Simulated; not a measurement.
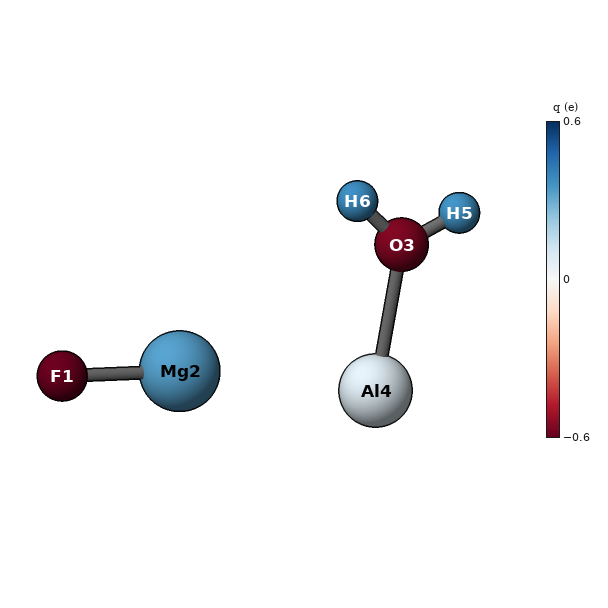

Atoms are coloured by their Mulliken charges. The geometry was computed by an optimisation with PBE0-D4/def2-TZVP. No frequency run is at hand to confirm it as a minimum. Properties computed with RKS PBE0-D4/def2-TZVP.

**Which atom carries the highest charge (most positive or least negative)?**

H6 (0.38 e).

**And the lowest?**

F1 (−0.59 e).

Give the Mulliken charges atom by atom.

```json
{"atom": "F1", "value (e)": "−0.59"}
{"atom": "Mg2", "value (e)": "0.33"}
{"atom": "O3", "value (e)": "−0.56"}
{"atom": "Al4", "value (e)": "0.08"}
{"atom": "H5", "value (e)": "0.37"}
{"atom": "H6", "value (e)": "0.38"}
```

Mulliken values depend strongly on the basis set and can even reverse the polarity of a bond.

Time and hardware: the PBE0-D4/def2-TZVP run behind this (6 atoms in its input) took 24 s (wall time) on 2 threads of Arm Neoverse V2. The host was shared, and the program was a development build.
